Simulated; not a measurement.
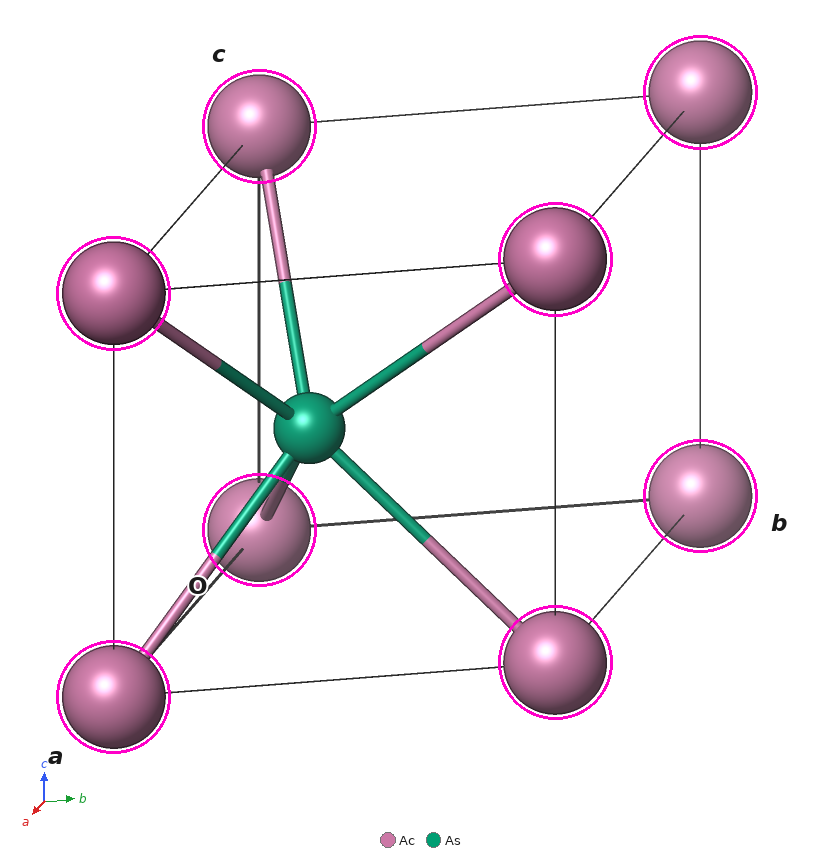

Crystal: AcAs, the input geometry of an electronic-structure calculation (not necessarily at equilibrium); the starting structure was generated, so it need not be a known form of this composition. One unit cell; the ringed atoms, with their copies on corners, edges and faces, form one crystallographic orbit. The drawing is computed from the coordinates (standard cell, symmetry found to 0.002 Å).

a = 4.366 Å, b = 4.366 Å, c = 4.261 Å, α = 90.00°, β = 90.00°, γ = 120.00°; space group P-6m2, No. 187.

Q: Which Wyckoff position do the ringed atoms fill?

A: Ac on 1a, site symmetry -6m2: 12 operations a cell over 12 that keep the site give 1 atom, with 0 free parameters.

Q: List their coordinates.

A: (0, 0, 0).

A run of the PBE single point behind this (2 atoms in its input) took 4.2 s of wall time on 2 threads of Arm Neoverse V1. The host was shared with other jobs. The program was a development build.
